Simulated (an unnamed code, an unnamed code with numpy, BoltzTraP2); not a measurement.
# Carriers in GeBr2 (invented, fluorite type), part 2 of 3

Wanted: the gap, valleys, effective masses and constant-relaxation-time transport of GeBr2 (invented, fluorite type).

unnamed code; DFT PBE, scalar-relativistic, plane waves, PAW.

So far, gap on the ground-state mesh (eV): step 2 (a first look on a coarse mesh) 1.45; step 3 (relaxing cell and atoms) 1.84; step 4 (relaxing cell and atoms, k-mesh 8×8×8, smearing width 0.02 eV) 1.79. The relaxed cell has a = 7.000 Å (conventional setting).

## (6) Band mesh and path

Transport needs the bands over the whole zone. They are solved at fixed density on 14×14×14 points, with empty bands.

Input file input.yaml:

```yaml
crystal:
  lattice:
    - [0.0, 3.500006809, 3.500006809]
    - [3.500006809, 0.0, 3.500006809]
    - [3.500006809, 3.500006809, 0.0]
  atoms:
    - { symbol: Ge, position: [0.0, 0.0, 0.0] }
    - { symbol: Br, position: [0.25, 0.25, 0.25] }
    - { symbol: Br, position: [0.75, 0.75, 0.75] }
kpoints:
  mp_grid: { grid: [8, 8, 8] }
  band_path:
    path:
      - [[0.0, 0.0, 0.0], [0.5, 0.0, 0.5], [0.625, 0.25, 0.625]]
      - [[0.375, 0.375, 0.75], [0.0, 0.0, 0.0], [0.5, 0.5, 0.5], [0.5, 0.25, 0.75], [0.5, 0.0, 0.5]]
    npoints: 8
hamiltonian:
  xc: pbe
scf:
  occupations: { method: gaussian, width: 0.01 }
  n_extra_bands: 9
output:
  eigenvalues: true
  boltztrap: { nscf_kmesh: [14, 14, 14] }
checkpoint:
  read: start.run
  write: ck
  compress: false
  write_wavefunctions: false
  write_every: 100000
```

On the command line:

```sh
$ dft run input.yaml --threads 2 --pin off --max-ram 5120MiB --backend cpu --events-out ev --progress --plain --runs-dir out
```

Numbers of over 12 decimals in the logs are rounded to 6 here.

The log of the run:

```text
Warning: checkpoint.read: basis.xc_grid differs: saved 2, current 1 (points along each axis for each point of the dense box; where the key is left out runs that use forces, runs that use the stress, dielectric runs by a finite field, finite-displacement phonons, runs of phonons.displacement_patterns under a GGA or a meta-GGA, phonons by method: dfpt, dielectric runs by the response, runs on support functions, runs on [...]
[...]
Crystal: 3 atoms, lattice volume = 85.751 Å³
Basis set: ecut = 420 eV, 1687 PW (Γ)
Bands: 23, of which v1, the nominal top of the filled ones, is band 14 counted from 1 (13 counted from 0)
Symmetry: 48 space group operations
[...]
k-points: 29 of 512
[...]
SCF iter   3: F=-9862.472546 eV  HF=-9862.472546 eV  |F-HF|=2.14e-9  |Δ(HF+E_count)|=   3.59e-9  Δρ=1.51e-6  dr2=8.43e-10  ethr=1.18e-11  ⟨swp⟩=1.0  Hψ=1682  notcnv=0
SCF 1 converged in 3 iterations: F = -9862.472546 eV  dr2 = 8.43e-10
[...]
NSCF: frozen V_eff on 50 k-points
[...]
SCF converged after 3 iterations
Free energy (F): -9862.472546 eV
[...]
Internal energy: -9862.472546 eV  (E = F + TS)
E sigma→0 (E₀):  -9862.472546 eV
Fermi energy:    4.804551 eV
[...]
--- Band table (eV; the first three rows and the last of 29) ---
  k-point 0: bands = [... 10 lower, 1.3697, 2.5546, 2.5546, 2.5546, 6.1096, 6.1096, 6.1096, 11.0211, ... 5 higher]
  k-point 1: bands = [... 10 lower, 1.3482, 2.4869, 2.4869, 2.9461, 6.1651, 6.2534, 6.2534, 11.4593, ... 5 higher]
  k-point 2: bands = [... 10 lower, 1.3112, 2.3118, 2.3118, 3.4218, 6.6084, 6.6470, 6.6470, 12.1023, ... 5 higher]
  k-point 28: bands = [... 10 lower, 1.4386, 2.6856, 3.6650, 3.7612, 7.4255, 7.4255, 7.5162, 11.3551, ... 5 higher]
```

Elapsed: 6.2 s, on 2 threads of Arm Neoverse V1, shared host; peak memory 0.35 GiB.

Numbers from this step:

```
free energy : -9862.4725 eV
```

Electronic bands along the path, in eV, zero at the Fermi level of the run; v1 is the highest filled band, c1 the lowest empty one:

```tsv
point	v4	v3	v2	v1	c1	c2	c3
Γ	-3.44	-2.25	-2.25	-2.25	1.30	1.30	1.30
X	-2.59	-1.27	-1.27	-0.89	1.11	3.36	3.36
U	-2.27	-2.12	-1.70	-1.01	2.24	2.85	2.99
jump to K	-2.27	-2.12	-1.70	-1.01	2.24	2.85	2.99
Γ	-3.44	-2.25	-2.25	-2.25	1.30	1.30	1.30
L	-3.50	-2.77	-2.77	-1.19	2.55	2.55	3.05
W	-3.37	-2.12	-1.14	-1.04	2.62	2.62	2.71
X	-2.59	-1.27	-1.27	-0.89	1.11	3.36	3.36
```

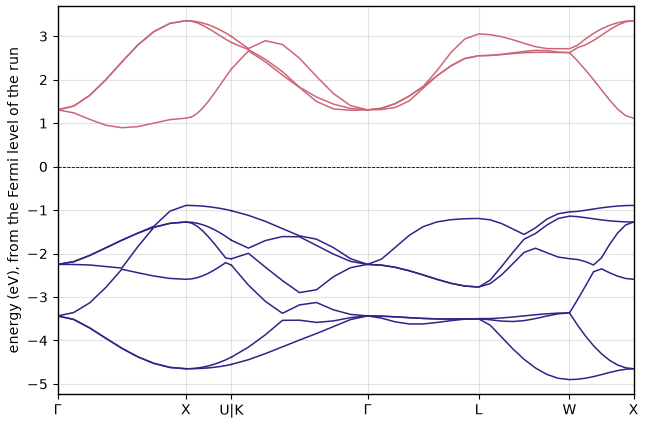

Electronic bands along the path; lines of filled and empty bands in two colours.

On this path the gap is indirect, 1.79 eV, with the valence top at X and the conduction bottom between Γ and X. The least direct gap is 2.01 eV.

## (7) Locating the extrema

An extremum need not lie on a mesh point. Small steps around each candidate give slope and curvature, and a Newton step moves towards the true extremum.

input.yaml, the sections that differ from step 6:

```yaml
kpoints:
  mp_grid: { grid: [8, 8, 8] }
output:
  eigenvalues: true
  eigenstates:
    kpoints:
      - [0.0, 0.285714286, 0.285714286]
      - [0.0, 0.316643764, 0.316643764]
      - [0.030929479, 0.285714286, 0.316643764]
      - [0.030929479, 0.316643764, 0.285714286]
      - [0.021870444, 0.30758473, 0.329455174]
      - [-0.021870444, 0.30758473, 0.285714286]
      - [0.021870444, 0.329455174, 0.30758473]
      - [-0.021870444, 0.285714286, 0.30758473]
      - [0.043740888, 0.30758473, 0.30758473]
      - [0.0, 0.263843842, 0.30758473]
      - [0.0, 0.254784807, 0.254784807]
      - [-0.030929479, 0.285714286, 0.254784807]
      - [-0.030929479, 0.254784807, 0.285714286]
      - [-0.021870444, 0.263843842, 0.241973397]
      - [0.021870444, 0.263843842, 0.285714286]
      - [-0.021870444, 0.241973397, 0.263843842]
      - [0.021870444, 0.285714286, 0.263843842]
      - [-0.043740888, 0.263843842, 0.263843842]
      - [0.0, 0.30758473, 0.263843842]
# crystal, hamiltonian, scf, checkpoint: as in step 6
```

The log of the run:

```text
[...]
Crystal: 3 atoms, lattice volume = 85.751 Å³
Basis set: ecut = 420 eV, 1687 PW (Γ)
Bands: 23, of which v1, the nominal top of the filled ones, is band 14 counted from 1 (13 counted from 0)
Symmetry: 48 space group operations
[...]
k-points: 29 of 512
[...]
SCF iter   3: F=-9862.472546 eV  HF=-9862.472546 eV  |F-HF|=2.14e-9  |Δ(HF+E_count)|=   3.59e-9  Δρ=1.51e-6  dr2=8.43e-10  ethr=1.18e-11  ⟨swp⟩=1.0  Hψ=1682  notcnv=0
SCF 1 converged in 3 iterations: F = -9862.472546 eV  dr2 = 8.43e-10
[...]
SCF converged after 3 iterations
Free energy (F): -9862.472546 eV
[...]
Internal energy: -9862.472546 eV  (E = F + TS)
E sigma→0 (E₀):  -9862.472546 eV
Fermi energy:    4.804551 eV
[...]
--- Band table (eV; the first three rows and the last of 29) ---
  k-point 0: bands = [... 10 lower, 1.3697, 2.5546, 2.5546, 2.5546, 6.1096, 6.1096, 6.1096, 11.0211, ... 5 higher]
  k-point 1: bands = [... 10 lower, 1.3482, 2.4869, 2.4869, 2.9461, 6.1651, 6.2534, 6.2534, 11.4593, ... 5 higher]
  k-point 2: bands = [... 10 lower, 1.3112, 2.3118, 2.3118, 3.4218, 6.6084, 6.6470, 6.6470, 12.1023, ... 5 higher]
  k-point 28: bands = [... 10 lower, 1.4386, 2.6856, 3.6650, 3.7612, 7.4255, 7.4255, 7.5162, 11.3551, ... 5 higher]
```

Wall time 2.7 s (2 threads); peak memory 0.34 GiB; 5 s of CPU time.

## (8) Search between mesh points

input.yaml, the sections that differ from step 7:

```yaml
output:
  eigenvalues: true
  eigenstates:
    kpoints:
      - [0.0, 0.255755507, 0.255755507]
      - [0.0, 0.266065333, 0.266065333]
      - [0.010309826, 0.255755507, 0.266065333]
      - [0.010309826, 0.266065333, 0.255755507]
      - [0.007290148, 0.263045655, 0.270335803]
      - [-0.007290148, 0.263045655, 0.255755507]
      - [0.007290148, 0.270335803, 0.263045655]
      - [-0.007290148, 0.255755507, 0.263045655]
      - [0.014580296, 0.263045655, 0.263045655]
      - [0.0, 0.248465359, 0.263045655]
      - [0.0, 0.24544568, 0.24544568]
      - [-0.010309826, 0.255755507, 0.24544568]
      - [-0.010309826, 0.24544568, 0.255755507]
      - [-0.007290148, 0.248465359, 0.241175211]
      - [0.007290148, 0.248465359, 0.255755507]
      - [-0.007290148, 0.241175211, 0.248465359]
      - [0.007290148, 0.255755507, 0.248465359]
      - [-0.014580296, 0.248465359, 0.248465359]
      - [0.0, 0.263045655, 0.248465359]
# crystal, kpoints, hamiltonian, scf, checkpoint: as in step 7
```

The log of the run:

```text
[...]
Crystal: 3 atoms, lattice volume = 85.751 Å³
Basis set: ecut = 420 eV, 1687 PW (Γ)
Bands: 23, of which v1, the nominal top of the filled ones, is band 14 counted from 1 (13 counted from 0)
Symmetry: 48 space group operations
[...]
k-points: 29 of 512
[...]
--- Band table (eV; the first three rows and the last of 29) ---
  k-point 0: bands = [... 10 lower, 1.3697, 2.5546, 2.5546, 2.5546, 6.1096, 6.1096, 6.1096, 11.0211, ... 5 higher]
  k-point 1: bands = [... 10 lower, 1.3482, 2.4869, 2.4869, 2.9461, 6.1651, 6.2534, 6.2534, 11.4593, ... 5 higher]
  k-point 2: bands = [... 10 lower, 1.3112, 2.3118, 2.3118, 3.4218, 6.6084, 6.6470, 6.6470, 12.1023, ... 5 higher]
  k-point 28: bands = [... 10 lower, 1.4386, 2.6856, 3.6650, 3.7612, 7.4255, 7.4255, 7.5162, 11.3551, ... 5 higher]
[key lines of the parts left out:]
SCF converged after 3 iterations
Free energy (F): -9862.472546 eV
Fermi energy:    4.804551 eV
```

It took 2.5 s on 2 threads; peak memory 0.35 GiB; 4.7 s of CPU time.

## (9) Curvature at the band edges

The curvature is taken from levels at small steps around each extremum, in 13 directions and at two step lengths.

input.yaml, the sections that differ from step 8:

```yaml
output:
  eigenvalues: true
  eigenstates:
    kpoints:
      - [0.0, 0.259130882, 0.259130882]
      - [0.0, 0.263587229, 0.263587229]
      - [0.004456347, 0.259130882, 0.263587229]
      - [0.004456347, 0.263587229, 0.259130882]
      - [0.003151113, 0.262281995, 0.265433108]
      - [-0.003151113, 0.262281995, 0.259130882]
      - [0.003151113, 0.265433108, 0.262281995]
      - [-0.003151113, 0.259130882, 0.262281995]
      [... 151 more points cut here ...]
# crystal, kpoints, hamiltonian, scf, checkpoint: as in step 8
```

The log of the run:

```text
[...]
Crystal: 3 atoms, lattice volume = 85.751 Å³
Basis set: ecut = 420 eV, 1687 PW (Γ)
Bands: 23, of which v1, the nominal top of the filled ones, is band 14 counted from 1 (13 counted from 0)
Symmetry: 48 space group operations
[...]
k-points: 29 of 512
[...]
SCF iter   3: F=-9862.472546 eV  HF=-9862.472546 eV  |F-HF|=2.14e-9  |Δ(HF+E_count)|=   3.59e-9  Δρ=1.51e-6  dr2=8.43e-10  ethr=1.18e-11  ⟨swp⟩=1.0  Hψ=1682  notcnv=0
SCF 1 converged in 3 iterations: F = -9862.472546 eV  dr2 = 8.43e-10
[...]
SCF converged after 3 iterations
Free energy (F): -9862.472546 eV
[...]
Internal energy: -9862.472546 eV  (E = F + TS)
E sigma→0 (E₀):  -9862.472546 eV
Fermi energy:    4.804551 eV
[...]
--- Band table (eV; the first three rows and the last of 29) ---
  k-point 0: bands = [... 10 lower, 1.3697, 2.5546, 2.5546, 2.5546, 6.1096, 6.1096, 6.1096, 11.0211, ... 5 higher]
  k-point 1: bands = [... 10 lower, 1.3482, 2.4869, 2.4869, 2.9461, 6.1651, 6.2534, 6.2534, 11.4593, ... 5 higher]
  k-point 2: bands = [... 10 lower, 1.3112, 2.3118, 2.3118, 3.4218, 6.6084, 6.6470, 6.6470, 12.1023, ... 5 higher]
  k-point 28: bands = [... 10 lower, 1.4386, 2.6856, 3.6650, 3.7612, 7.4255, 7.4255, 7.5162, 11.3551, ... 5 higher]
```

Wall time 7 s (2 threads); peak memory 0.4 GiB; 14 s of CPU time.

This step gave:

```yaml
gap: 1.786 eV
least_direct_gap_at_the_extrema: 2.007 eV
```

Principal masses from central differences at 0.008 and 0.03 1/Å; none where several bands meet, where no mass tensor could be fitted or where the gap at the point is too small for a parabola. Band extrema:

```tsv
band	point	k1	k2	k3	valleys in the zone	degeneracy	E - E_VBM (eV)	direct gap there (eV)	m1 (m_e)	m2 (m_e)	m3 (m_e)	DOS mass of one valley (m_e)	conductivity mass (m_e)	non-parabolicity (1/eV)
conduction	Γ-X 0.52	0	0.2591	0.2591	6	1	1.786	2.562	0.282	0.282	1.13	0.449	0.376	-
valence	X	0	-0.5	-0.5	3	1	0	2.007	0.354	3.21	3.21	1.54	0.87	-
valence	L	0	0	-0.5	4	1	-0.3008	3.744	0.788	0.788	6.3	1.58	1.11	-
```

Cartesian directions of the cell. Directional masses, by row:

```tsv
band	point	branch from the edge	offset from the edge (eV)	m along 100 (m_e)	m along 010 (m_e)	m along 001 (m_e)	m along 110 (m_e)	m along 101 (m_e)	m along 011 (m_e)	m along 111 (m_e)
conduction	Γ-X 0.52	1	0	1.14	0.282	0.282	0.452	0.452	0.282	0.376
valence	X	1	0	0.354	3.21	3.21	0.638	0.638	3.2	0.87
valence	L	1	0	1.11	1.11	1.11	1.89	0.788	0.788	0.872
```

Band alignment, in eV, zero at the valence-band maximum:

```tsv
	energy (eV)
conduction Γ-X 0.52	1.79
valence X	0.00
valence L	-0.30
```

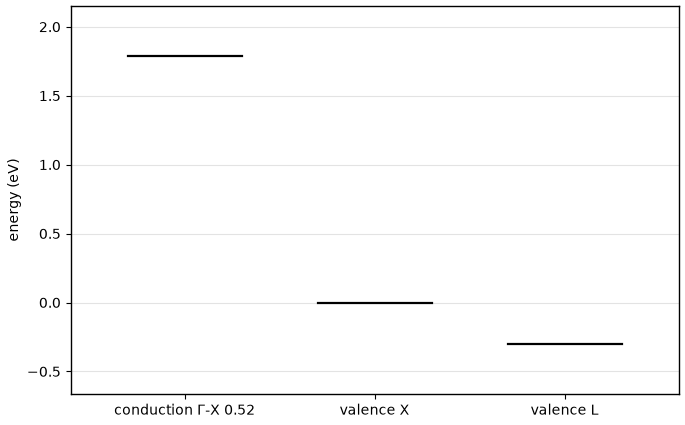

Band alignment.

The refined gap is 1.786 eV, within a few meV of the value on the ground-state mesh.

## (10) Boltzmann transport at constant relaxation time

Boltzmann transport with one relaxation time: doping only moves the chemical potential, and τ drops out of the Seebeck and Hall coefficients.

This step: DFT PBE, scalar-relativistic, plane waves, PAW (unnamed code with numpy post-processing).

Numbers from this step:

```yaml
hole_density_of_states_mass_at_300_k: 3.19 m_e, all valleys
electron_density_of_states_mass_at_300_k: 1.63 m_e, all valleys; rough where light
gap_used: 1.786 eV
```

Rigid bands, constant relaxation time; rows that the mesh does not resolve are left out; x, y and z agree. Transport, by row, the first 40 of 48 rows:

```tsv
T (K)	doping (cm^-3, + holes)	mu - E_VBM (eV)	S x (uV/K)	sigma/tau x (1/(Ω m s))	kappa_e/tau x (W/(m K s))	S² sigma/tau x (W/(m K² s))	R_H, B along z (cm³/C)	Lorenz number (1e-8 V²/K²)	conductivity mass (m_e)	minority/majority carriers	mean S with tau ~ 1/DOS (uV/K)
300	-1.00e21	1.998	-54.3	6.26e19	4.38e14	1.84e11	-0.00535	2.33	0.45	3.90e-35	-30.6
300	-3.00e20	1.885	-95.8	2.07e19	1.40e14	1.89e11	-0.0184	2.25	0.409	1.00e-32	-51.4
300	-1.00e20	1.823	-158	7.34e18	4.56e13	1.83e11	-0.0558	2.07	0.384	3.40e-31	-106.9
300	-3.00e19	1.778	-246.9	2.26e18	1.34e13	1.38e11	-0.188	1.97	0.373	6.40e-30	-190.4
300	-1.00e19	1.746	-336.6	7.62e17	4.42e12	8.64e10	-0.564	1.93	0.37	6.80e-29	-277.9
300	-3.00e18	1.713	-438.5	2.30e17	1.32e12	4.41e10	-1.88	1.92	0.368	8.00e-28	-378.9
300	-1.00e18	1.684	-532.7	7.66e16	4.40e11	2.17e10	-5.65	1.92	0.368	7.30e-27	-472.7
300	-1.00e17	1.624	-730.8	7.66e15	4.40e10	4.09e9	-56.5	1.92	0.368	7.40e-25	-670.8
300	1.00e17	0.1879	851.2	3.13e15	1.71e10	2.27e9	29.1	1.82	0.901	7.40e-25	805.8
300	1.00e18	0.1283	652.8	3.13e16	1.71e11	1.33e10	2.91	1.82	0.901	7.40e-27	607.5
300	3.00e18	0.0998	558.3	9.39e16	5.14e11	2.93e10	0.971	1.83	0.901	8.20e-28	513
300	1.00e19	0.0682	454.8	3.13e17	1.72e12	6.47e10	0.291	1.83	0.9	7.20e-29	409.9
300	3.00e19	0.0387	360.9	9.40e17	5.18e12	1.22e11	0.0968	1.84	0.899	7.70e-30	317
300	1.00e20	0.0035	259.9	3.15e18	1.76e13	2.13e11	0.0288	1.87	0.896	5.90e-31	218.5
300	3.00e20	-0.0363	172.7	9.50e18	5.56e13	2.84e11	0.00945	1.95	0.89	4.20e-32	135
300	1.00e21	-0.104	93.7	3.14e19	2.00e14	2.76e11	0.00264	2.13	0.897	9.30e-34	62
600	-1.00e21	1.986	-97.2	6.12e19	7.62e14	5.79e11	-0.00536	2.07	0.46	8.90e-18	-58.1
600	-3.00e20	1.859	-168.6	1.98e19	2.41e14	5.62e11	-0.0183	2.04	0.428	3.50e-16	-111
600	-1.00e20	1.78	-248.5	6.83e18	8.12e13	4.22e11	-0.0554	1.98	0.413	4.80e-15	-185
600	-3.00e19	1.709	-346.2	2.08e18	2.43e13	2.49e11	-0.185	1.95	0.406	6.30e-14	-280.5
600	-1.00e19	1.649	-439.1	6.97e17	8.11e12	1.34e11	-0.557	1.94	0.404	6.00e-13	-372.6
600	-3.00e18	1.586	-542.2	2.09e17	2.43e12	6.16e10	-1.86	1.94	0.404	6.80e-12	-475.4
600	-1.00e18	1.529	-636.7	6.98e16	8.11e11	2.83e10	-5.57	1.94	0.403	6.10e-11	-569.8
600	-1.00e17	1.41	-835	6.99e15	8.11e10	4.87e9	-55.7	1.94	0.403	6.10e-9	-768.1
600	1.00e17	0.4325	938.7	3.08e15	3.40e10	2.72e9	26.3	1.84	0.913	6.20e-9	890
600	1.00e18	0.3134	740.3	3.08e16	3.40e11	1.69e10	2.63	1.84	0.913	6.10e-11	691.6
600	3.00e18	0.2565	645.6	9.26e16	1.02e12	3.86e10	0.876	1.84	0.913	6.80e-12	597
600	1.00e19	0.194	542	3.08e17	3.40e12	9.06e10	0.263	1.84	0.914	6.10e-13	493.4
600	3.00e19	0.1364	447.7	9.25e17	1.02e13	1.85e11	0.0874	1.84	0.914	6.70e-14	399.2
600	1.00e20	0.0713	345	3.08e18	3.43e13	3.67e11	0.0261	1.86	0.915	5.70e-15	297
600	3.00e20	0.0067	253.6	9.21e18	1.05e14	5.92e11	0.00854	1.9	0.918	5.40e-16	206.7
600	1.00e21	-0.0819	161.1	3.02e19	3.67e14	7.83e11	0.00239	2.03	0.935	2.90e-17	116.9
900	-1.00e21	1.965	-131.2	5.87e19	1.00e15	1.01e12	-0.00539	1.9	0.48	8.30e-12	-85.2
900	-3.00e20	1.818	-216.7	1.88e19	3.12e14	8.81e11	-0.0182	1.85	0.45	1.80e-10	-157.2
900	-1.00e20	1.716	-303.9	6.41e18	1.05e14	5.92e11	-0.055	1.83	0.44	2.00e-9	-239.7
900	-3.00e19	1.616	-404.7	1.94e18	3.18e13	3.18e11	-0.184	1.82	0.435	2.50e-8	-338.8
900	-1.00e19	1.529	-498.4	6.49e17	1.06e13	1.61e11	-0.552	1.82	0.434	2.30e-7	-432
900	-3.00e18	1.435	-601.9	1.95e17	3.18e12	7.06e10	-1.84	1.82	0.434	2.60e-6	-535.3
900	-1.00e18	1.35	-696.4	6.50e16	1.06e12	3.15e10	-5.52	1.82	0.434	2.30e-5	-629.8
900	-1.00e17	1.171	-892.1	6.52e15	1.42e11	5.19e9	-55	2.42	0.433	0.0023	-827.2
```

Mean of the diagonal. Seebeck coefficient against p-type doping:

```tsv
p-type doping (cm^-3)	300 K (μV/K)	600 K (μV/K)	900 K (μV/K)
1.0e17	851	939	982
1.0e18	653	740	796
3.0e18	558	646	702
1.0e19	455	542	598
3.0e19	361	448	503
1.0e20	260	345	400
3.0e20	173	254	308
1.0e21	93.7	161	212
```

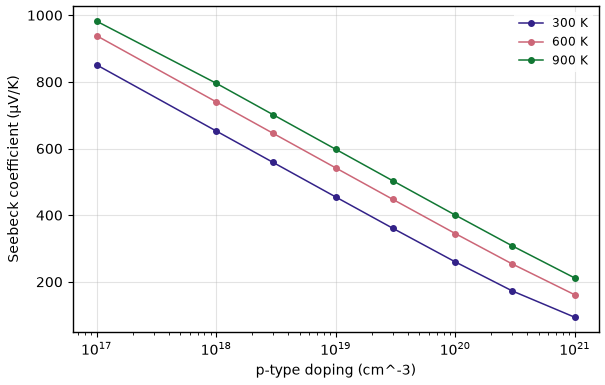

Seebeck coefficient against p-type doping.

The density of states has structure finer than the step of the table below, so its rows give means over 0.25 eV, whole bins alone (the curve runs from -1.5 to 3.28 eV). Peaks (eV: height): -0.980: 5.70, -0.820: 6.79, -0.520: 6.53.

Table of density of states by energy, zero at the valence-band maximum; means over each step:

```tsv
energy (eV)	density of states (states/eV/cell)
-1.25	2.77
-1.00	4.48
-0.75	4.81
-0.50	5.47
-0.25	2.20
0.00	0.417
0.25	0
0.50	0
0.75	0
1.00	0
1.25	0
1.50	0
1.75	0.0772
2.00	0.668
2.25	1.19
2.50	1.46
2.75	1.80
3.00	2.27
```

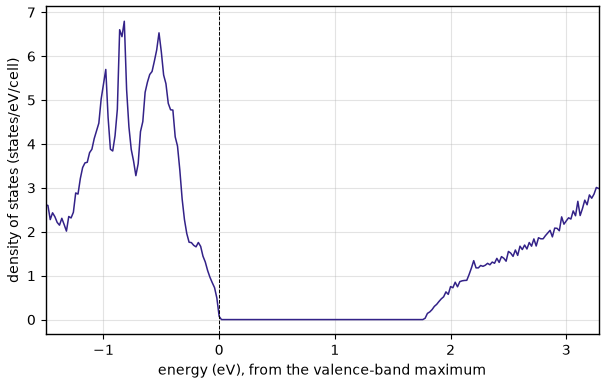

Density of states, plotted against energy.

Settings: bands on 14×14×14 points, 692 star functions (5 a point), sums on 90×90×90; no shift of the gap.

The thermal density-of-states mass of electrons, 1.6 mₑ, agrees with 1.5 mₑ from the curvature and the valley count.

[end of part 2 of 3]

[Launcher and loader lines and one remark on files are left out of these logs.]

[Logs are printed without paths, hosts, clocks, repeated set-up lines and the standing remarks that a program may print on its own settings, such as how far it seeks lower states.]

[Hosts, paths, dates, database ids (printed as entryN), source tags and the programs' standing remarks are cut or masked in the printed files.]
